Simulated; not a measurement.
# Calculations on GaH3OCl

Part 1: Relaxation

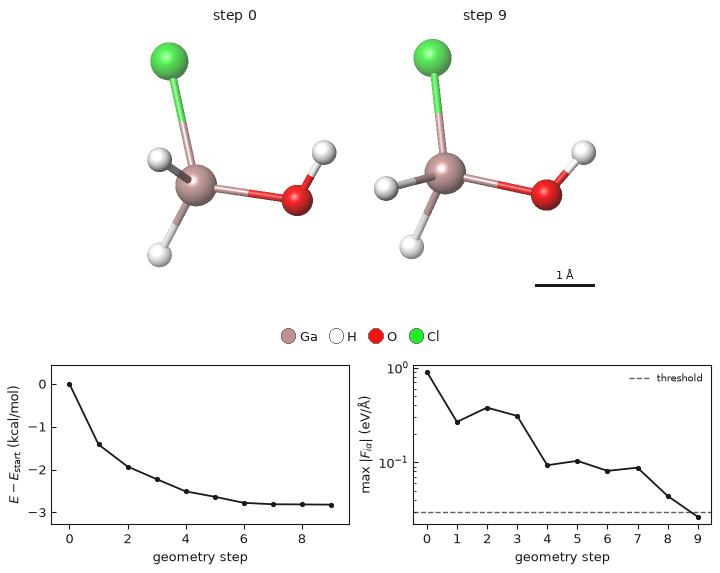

First and last geometry of a relaxation of GaH3OCl (multiplicity 2), with the history of the run. Style: ball-and-stick. Shown at a tilt.

The run was meant to prepare an end point of a later path (reaction) calculation, from a guessed geometry; whether the relaxed structure still is that end point isn't judged here.

Method: UKS PBE/def2-SVP.

The input:
```yaml
crystal:
  periodic: [false, false, false]
  atoms:
    - { symbol: Ga, position_ang: [-0.166403, -0.025734, 0.387992] }
    - { symbol: H, position_ang: [-0.100231, -1.493908, 1.019832] }
    - { symbol: O, position_ang: [1.27518, -0.202168, -0.728461] }
    - { symbol: H, position_ang: [2.135735, -0.302402, -0.273779] }
    - { symbol: H, position_ang: [-1.478097, 0.484435, -0.278416] }
    - { symbol: Cl, position_ang: [0.374316, 0.587876, 2.452933] }
magnetization:
  spin_polarized: true
  initial_magnetization: 1
basis:
  gaussian: { orbitals: def2-SVP }
hamiltonian:
  xc: pbe
relax:
  f_tol: 0.03
  max_steps: 50
```

Run as
```bash
dft run input.yaml --threads 2 --pin off --max-ram 3072MiB --backend cpu --events-out ev --progress --plain --runs-dir out
```

**Did the run converge, and what did it change?**

It converged. H2 moves most after the best rigid fit: 0.63 Å. By element the largest moves are H 0.63 Å, Cl 0.30 Å, Ga 0.30 Å, O 0.17 Å. Among the contacts that change: Ga1–H5 1.557 → 1.632 Å, Ga1–Cl6 2.221 → 2.188 Å, Ga1–H2 1.600 → 1.632 Å. Bond angles that change, for instance: H2–Ga1–Cl6 82.9° → 114.5°, H2–Ga1–H5 120.3° → 94.8°, H2–Ga1–O3 96.9° → 109.1°. After 9 geometry steps the energy has fallen by 2.82 kcal/mol. Largest force component: 0.9 eV/Å at the start, 0.027 eV/Å at the end. The run took 12 s on 2 threads of Intel(R) Xeon(R) Platinum 8488C (Sapphire Rapids), on a shared host, peak memory 0.19 GiB.

Part 2: Relaxation

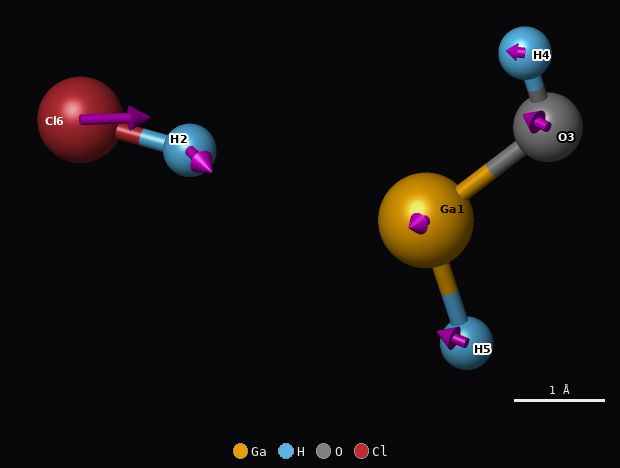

This is a relaxation of GaH3OCl (multiplicity 2). The starting structure is drawn; purple arrows show the displacements, at their true length. The two geometries are superimposed by the best rigid fit.

Style: ball-and-stick. Shown at a tilt.

The run was meant to prepare an end point of a later path (reaction) calculation, from a guessed geometry; whether the relaxed structure still is that end point isn't judged here.

Computed with UKS PBE/def2-SVP. Set-up: collinear spin; force threshold 0.03 eV/Å; at most 50 steps.

Atoms of which element are displaced furthest, and by how much?

Answer. Chlorine: up to 0.82 Å, against 0.49 Å for hydrogen.

What happened in the run?

Answer. The largest move after the best rigid fit is that of Cl6, 0.82 Å. Largest moves by element: Cl 0.82 Å, H 0.49 Å, O 0.39 Å, Ga 0.32 Å. Near-neighbour distances that change, for instance: Ga1–Cl6 4.058 → 3.251 Å, Ga1–H2 2.766 → 2.291 Å, H2–Cl6 1.344 → 1.334 Å, Ga1–H5 1.612 → 1.606 Å. After 15 accepted moves (18 points after the start) the energy has fallen by 0.072 eV. Largest force component: 0.79 eV/Å at the start, 0.0062 eV/Å at the end. The line search rejected the trial steps at points 4, 11, 15 of the run, counted from 0. The forces were under the threshold at step 16 (counted from 0), but the run went on from there. The run took 18 s on 2 threads of Intel(R) Xeon(R) Platinum 8488C (Sapphire Rapids), on a shared host, peak memory 0.19 GiB.

Limits of the set-up: the start holds two separate molecules, 2.8 Å apart at their closest, whose relative position is a soft coordinate and is computed without a dispersion correction.

Part 3: Path

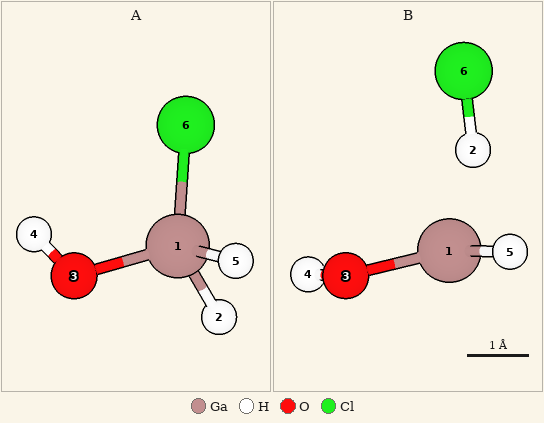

The two relaxed end points of a path for GaH₃OCl (multiplicity 2). A ball-and-stick model, seen at a tilt.

Method: UKS PBE/def2-SVP.

Run with 9 movable images; climbing image; force threshold 0.05 eV/Å; iteration limit 60.

Start:
```xyz
6

Ga   -0.0226   -0.2167    0.5594
H    -0.6527   -1.7041    0.7920
O     1.3560   -0.3316   -0.6433
H     2.1817    0.0898   -0.3302
H    -1.3427    0.3735   -0.1963
Cl    0.5207    0.8371    2.3985
```

End:
```xyz
6

Ga   -0.1139   -0.3600   -0.1871
H    -0.1097   -0.8655    2.0476
O     1.4434    0.1371   -0.9684
H     2.2329   -0.3448   -0.6599
H    -1.3994    0.4601   -0.6922
Cl   -0.0129    0.0212    3.0401
```

What barrier does the band find between them, and by what path?

Answer. Forward barrier 38.4 kJ/mol, backward barrier 12.0 kJ/mol, with image 7 at the top; the reaction energy is +26.5 kJ/mol. Breaking: Ga1–Cl6 (2.19 → 2.65 at the top → 3.25 Å), Ga1–H2 (1.63 → 1.79 at the top → 2.29 Å). Forming: H2–Cl6 (3.23 → 1.59 at the top → 1.33 Å). The band converged in 19 iterations. The largest component of the band force went from 39 to 0.023 eV/Å. The climbing image converged on the top of the path. Its vibrational analysis gives one imaginary mode (366i cm⁻¹), as a transition state must have.

Energies of the converged images:

| image | path (Å) | E (kJ/mol) |
| --- | --- | --- |
| 0 | 0.00 | 0.0 |
| 1 | 0.28 | 0.8 |
| 2 | 0.55 | 2.9 |
| 3 | 0.83 | 6.0 |
| 4 | 1.11 | 9.7 |
| 5 | 1.38 | 16.6 |
| 6 | 1.66 | 29.9 |
| 7 | 1.93 | 38.4 |
| 8 | 2.22 | 32.2 |
| 9 | 2.51 | 27.4 |
| 10 | 2.79 | 26.5 |

The geometry at the top of the path:

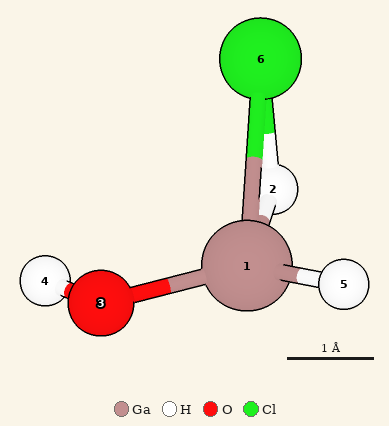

Cost: 3 min on 2 threads of Intel(R) Xeon(R) Platinum 8488C (Sapphire Rapids), on a shared host, peak memory 0.19 GiB.
